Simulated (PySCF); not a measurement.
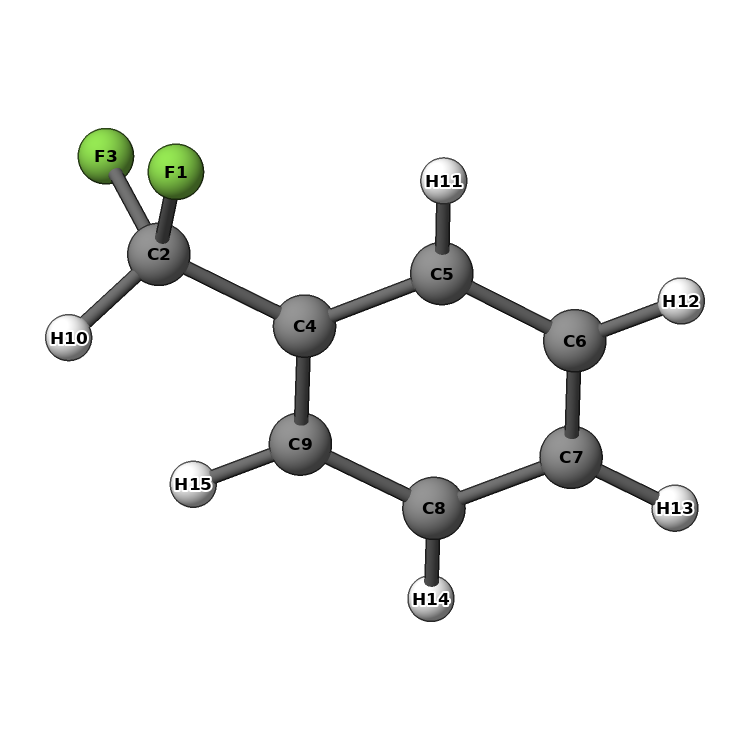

The questions are on isotropic NMR shieldings of the C atoms. Geometry: an image of a reaction path computed with GFN2-xTB, not a minimum. Method: GIAO PBE0/pcSseg-1 NMR shielding, non-relativistic, gas phase (PySCF 2.14.0).

Give the isotropic NMR shieldings of the C atoms atom by atom.

```
atom  σ (ppm)
  C2     65.8
  C4     45.5
  C5     55.8
  C6     52.5
  C7     51.0
  C8     52.9
  C9     54.2
```

Timing: the PBE0/pcSseg-1 NMR shielding run behind this (15 atoms in its input) took 26 s of wall time on one thread of Intel Xeon Platinum 8488C, with a peak memory of 0.81 GiB. The host was shared with other jobs.
